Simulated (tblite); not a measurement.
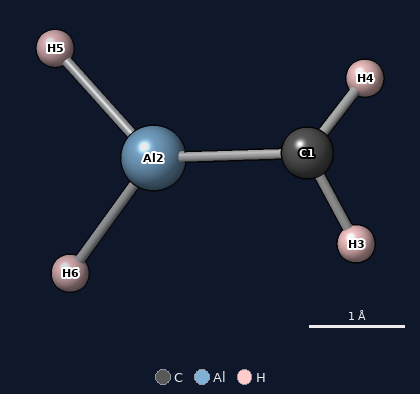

Fig. 1: The structure as given in the input (ball-and-stick view, seen at a tilt; atoms are numbered from 1 in the order of the input). Sticks mark near contacts. Bond lengths as drawn: Al–C 1.90 Å, Al–H 1.65 to 1.66 Å and C–H 1.12 Å.

Run report: CH4Al (charge −1), frequency calculation

CH4Al, charge −1, computed with GFN2-xTB harmonic vibrations, gas phase (tblite 0.8.0).

**Input**
```
{"job": {"kind": "ir", "xc": "GFN2-xTB", "basis": "xTB"}, "charge": -1, "multiplicity": 1}
C      0.021144     0.039106    -1.035777
Al     0.066137    -0.002129     0.867269
H     -0.130024    -1.035334    -1.317385
H     -0.971335     0.512064    -1.264333
H     -0.263838     1.104979     2.049158
H      0.363531    -1.186669     1.989775
```

The first line tells a small driver script what to run in tblite; the rest is the geometry in Å.

Machine: 1 CPU thread, shared host.

Launch command:
```bash
OMP_NUM_THREADS=1 python <driver script> task.json out
```

**The program's output**
```
mode    cm-1     km/mol
  1     -31.8      4.60
  2     328.8    136.99
  3     443.1    156.80
  4     663.6    102.49
  5     715.4    149.15
  6     746.0     48.13
  7     911.8    666.70
  8    1221.0    857.97
  9    1337.4    791.66
 10    1452.9      8.25
 11    2570.4    354.98
 12    2603.0    259.06
ZPE 77.908  H(298)-E 92.921  G(298)-E 11.630 kJ/mol  S 272.65 J/(mol K)
```

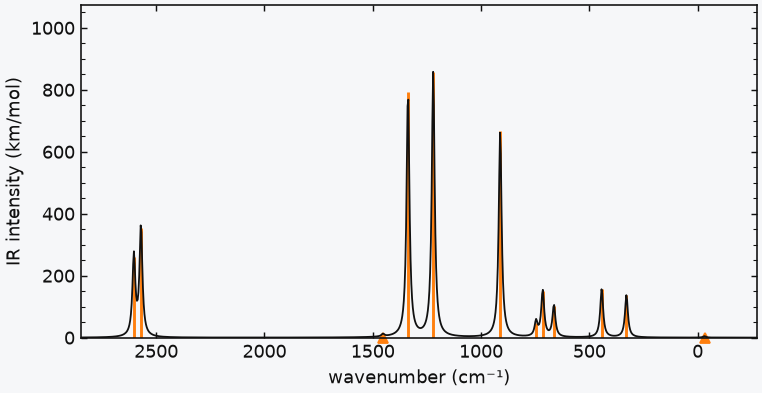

Fig. 2: Harmonic infrared spectrum, unscaled: sticks (degenerate modes added up, dark ones marked on the axis) with a Lorentzian envelope of 16 cm⁻¹ full width, scaled to the tallest stick; imaginary modes are drawn at negative wavenumbers. 12 modes from 32i to 2603 cm⁻¹, 1 imaginary beyond 8i (32i cm⁻¹): not a clean minimum; so soft a mode can be a shallow saddle, an incomplete relaxation or noise of the force constants. The strongest line is at 1221 cm⁻¹ (858 km/mol). All modes, in cm⁻¹ (km/mol): 32i (4.6), 329 (137), 443 (157), 664 (102), 715 (149), 746 (48), 912 (667), 1221 (858), 1337 (792), 1453 (8.2), 2570 (355), 2603 (259).

**Summary**

```csv
quantity,value
outcome,converged
total energy,−145.7669 eV
zero-point energy,18.6200 kcal/mol
peak memory,0.44 GiB
```

Cost: the GFN2-xTB harmonic vibrations run behind this (6 atoms in its input) took 0.11 s (wall time) on one thread of AMD EPYC 7B13. The machine was shared with other jobs, which can slow a run.
